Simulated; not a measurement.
ClH5N2OTi···H2O

```xyz
13

Ti   -0.0704   -0.1881    0.1858
N    -0.0491   -0.2432    2.0562
H    -0.8730   -0.1783    2.6288
H     0.7329   -0.5548    2.6035
N     1.6726   -0.2697   -0.3635
H     2.0998   -0.9231   -0.9935
H     2.3003    0.4664   -0.0793
Cl   -1.1488    1.7442   -0.4089
O    -0.9044   -1.5566   -0.5233
H    -1.4645   -2.3139   -0.5090
O     1.7587    2.3831    1.2367
H     1.1349    2.8563    0.7032
H     1.2424    2.0402    1.9532
```

These are results of RHF/def2-SVP, not measurements.

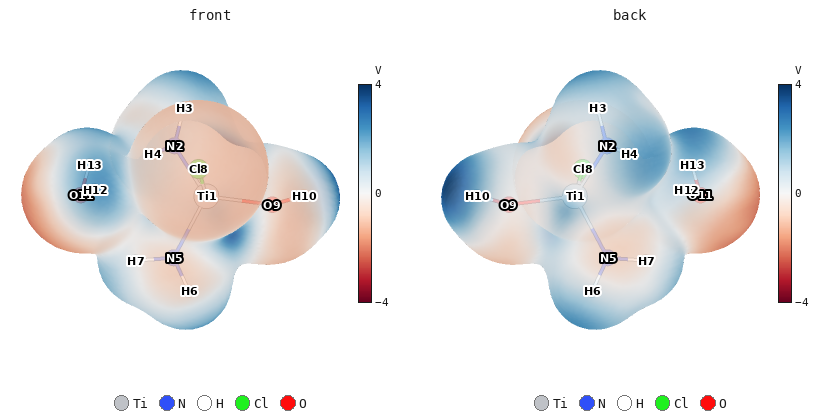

Figure 1. The molecular electrostatic potential painted on the density surface at 0.004 e/bohr³, seen from the front and from behind; the colour scale runs from red (negative) to blue (positive).

Question: Describe the electrostatic potential map.

Answer: The most negative region (about −2.0 V, or −46 kcal/mol for a unit charge) lies over O11, the most positive (about +3.8 V, or +88 kcal/mol for a unit charge) over Ti1 and H10. O11 is a likely acceptor of a hydrogen bond.

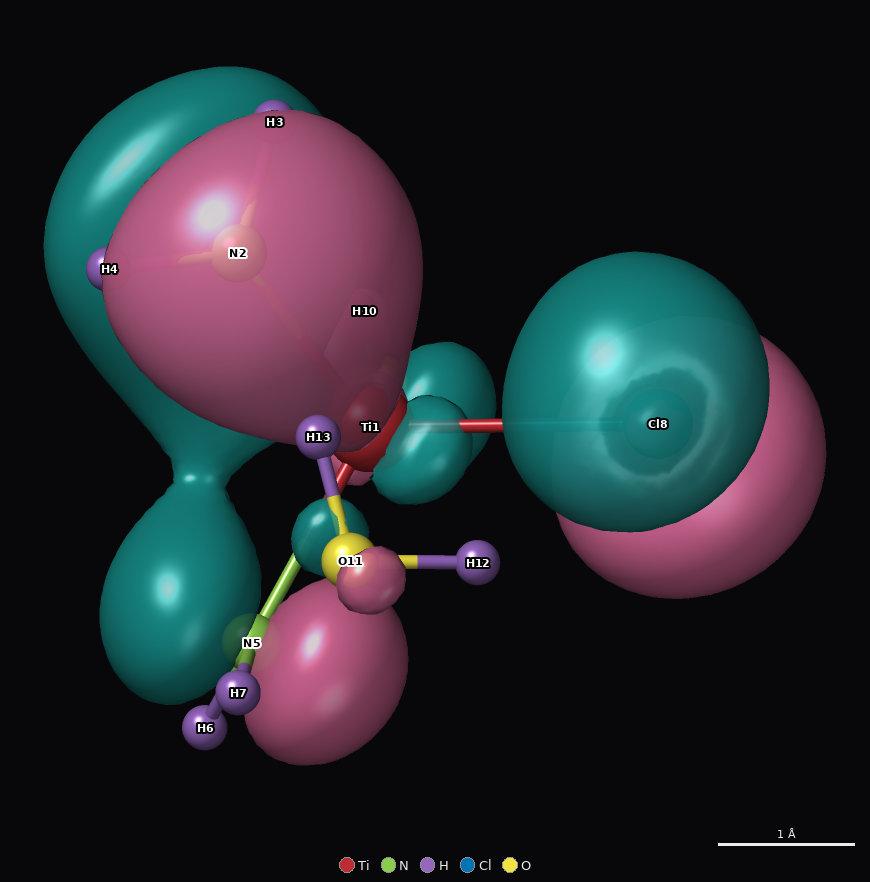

Figure 2. The HOMO at ±0.08 Å⁻³ᐟ² (teal and pink are the two phases), seen at an oblique angle.

Question: Describe this orbital and give its energy.

Answer: Its weight (Hirshfeld) is mainly on N2 (about 50 %), Cl8 (about 25 %), Ti1 (about 10 %) and N5 (about 5 %); largely a combination of lone pairs on N2, Cl8 and N5. Its energy is −11.02 eV.

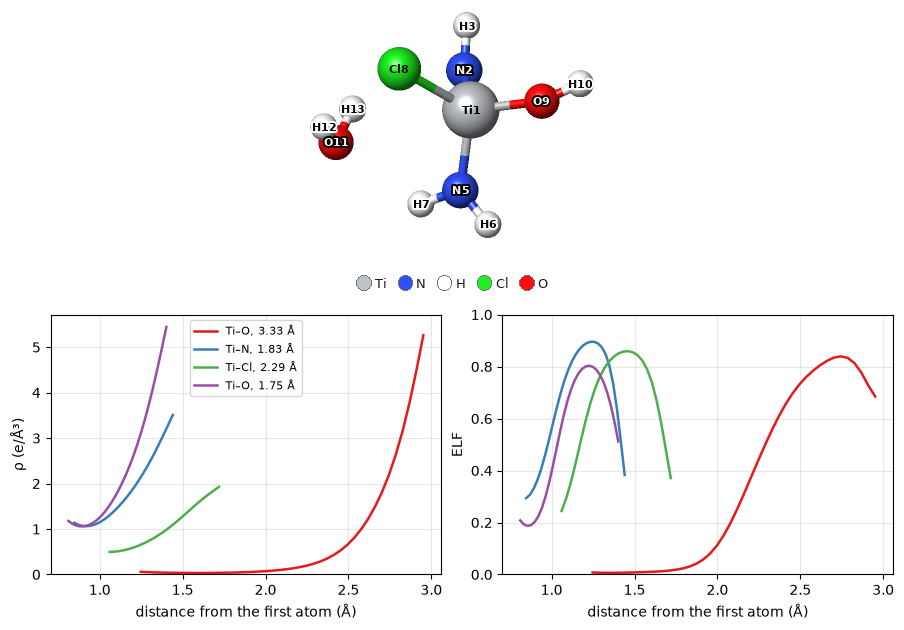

Figure 3. Electron density and electron localisation function along straight lines between neighbouring atoms. The curves leave out the atomic cores. The structure is drawn too.

Question: What can be read from the curves?

Answer: Ti1···O11 (3.33 Å): the density falls to about 0.03 e/Å³ on the way; the ELF dips to about 0 between them.
Ti–N (1.83 Å): ρ is about 1.1 e/Å³ halfway; the ELF peaks at about 0.90 in the valence shell of N, 0.6 Å from its nucleus, and is about 0.35 at the midpoint.
Ti–Cl (2.29 Å): the density is about 0.53 e/Å³ at the midpoint; the ELF peaks at about 0.85 in the valence shell of Cl, 0.8 Å from its nucleus, and is about 0.45 at the midpoint.
Ti–O (1.75 Å): ρ at the midpoint is about 1.1 e/Å³; the ELF peaks at about 0.80 in the valence shell of O, 0.5 Å from its nucleus, and drops to about 0.20 between the two atoms.

Time and hardware: the run behind this (13 atoms in its input) needed 2.9 min of wall time on 4 threads of Arm Neoverse N1, with a peak memory of 0.43 GiB. The command was `dft run input.yaml --threads 4 --pin off --max-ram 5120MiB --backend cpu --events-out ev --progress --plain --runs-dir out`. The host was shared with other jobs. The program was a development build.
